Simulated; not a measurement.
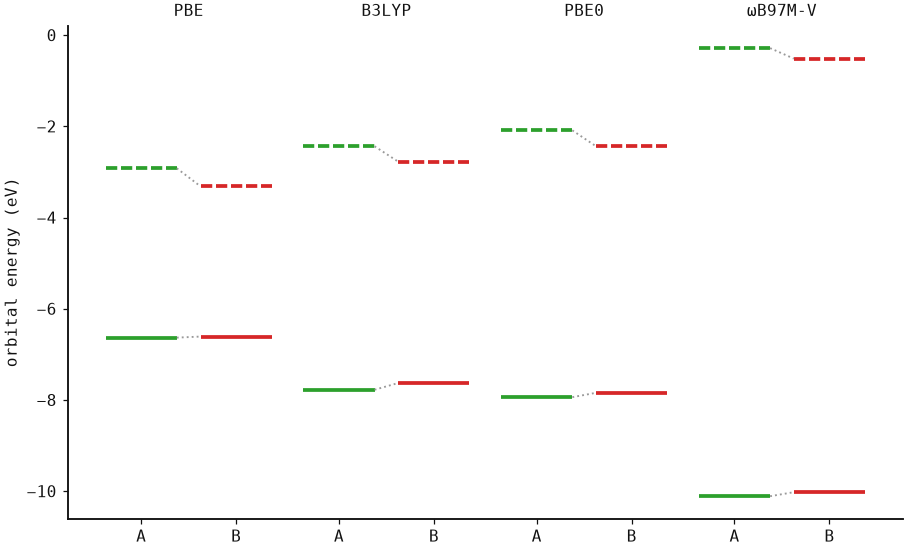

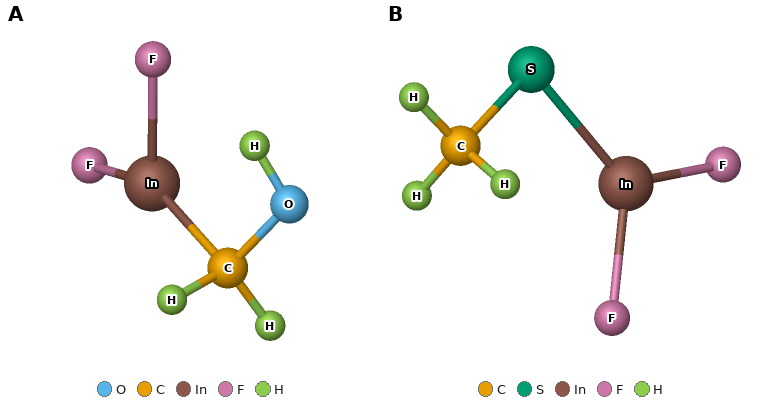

One change: A, CH₃F₂InO (SMILES O[CH2][In]([F])[F]), becomes B, CH₃F₂InS (SMILES C[S][In]([F])[F]). CH₃O (bound through C) on In is replaced by CH₃S (bound through S). HOMO (solid) and LUMO (dashed) computed in def2-TZVPP at PBE0-D4/def2-TZVP geometries, both minima by their frequencies, gas phase.

Q: What does the change do to HOMO and LUMO?

A: PBE: the HOMO rises by 0.02 eV, the LUMO falls by 0.40 eV, and the separation goes from 3.71 to 3.29 eV. B3LYP: the HOMO rises by 0.15 eV, the LUMO falls by 0.34 eV, and the separation goes from 5.34 to 4.85 eV. PBE0: the HOMO rises by 0.10 eV, the LUMO falls by 0.35 eV, and the separation goes from 5.85 to 5.41 eV. ωB97M-V: the HOMO rises by 0.09 eV, the LUMO falls by 0.23 eV, and the separation goes from 9.83 to 9.51 eV.

Q: Do the functionals agree on the effect?

A: They agree on the direction for both levels; the HOMO shift lies between 0.02 and 0.15 eV and the LUMO shift between −0.40 and −0.23 eV, while the separations themselves differ by up to 6.2 eV between functionals.

Known limits of this run: core potentials past krypton; spin-orbit coupling is left out, and with In it can shift these values; one conformer of each flexible molecule.
